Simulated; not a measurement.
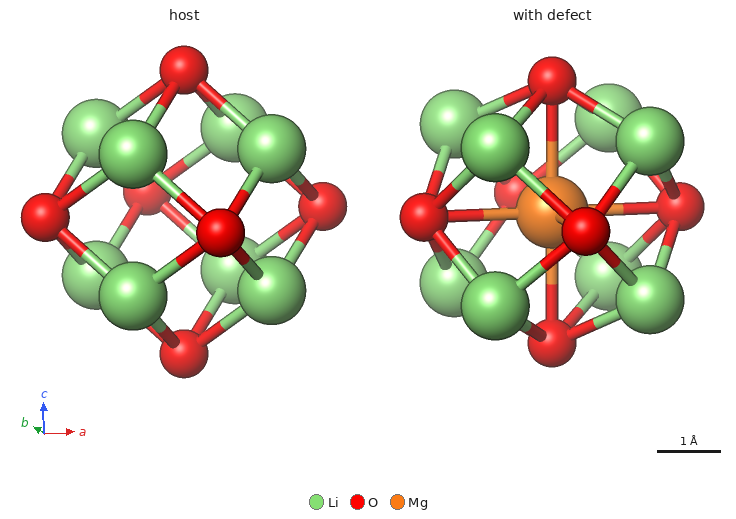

Left: perfect Li2O. Right: the same region with one point defect, after relaxing the atoms in a supercell of 96 sites. A ball-and-stick model of the atoms within 3.3 Å of one point, seen slightly off an axis.

The calculation used DFT, PBEsol, PAW, plane waves. Set-up: plane-wave cutoff 420 eV; k-point mesh 1 × 1 × 1; mesh shifted by (0.25, 0.25, 0.25); collinear spin. Fermi-Dirac smearing of 0.01 eV. The axes drawn are those of the host's conventional cell.

Which defect is it?

Answer. An extra magnesium atom is put between the host's atoms (an interstitial).

The charge state of the cell is 0.

What does the relaxation do around it?

Answer. The Mg atom starts with 8 Li at 1.98 to 1.99 Å, 6 O at 2.29 Å around its place and ends with 6 O at 2.11 to 2.12 Å, 8 Li at 2.21 to 2.22 Å. Of the host's atoms, a lithium atom moves furthest from its site, by 0.23 Å. The cell ends without a net magnetic moment.

Time and hardware: the PBEsol relaxation behind this (97 atoms in its input) took 12 s (wall time) on one NVIDIA GB200 GPU, with 8 threads of Arm Neoverse V2. The machine was shared, so the time is rough. The program was a development build.
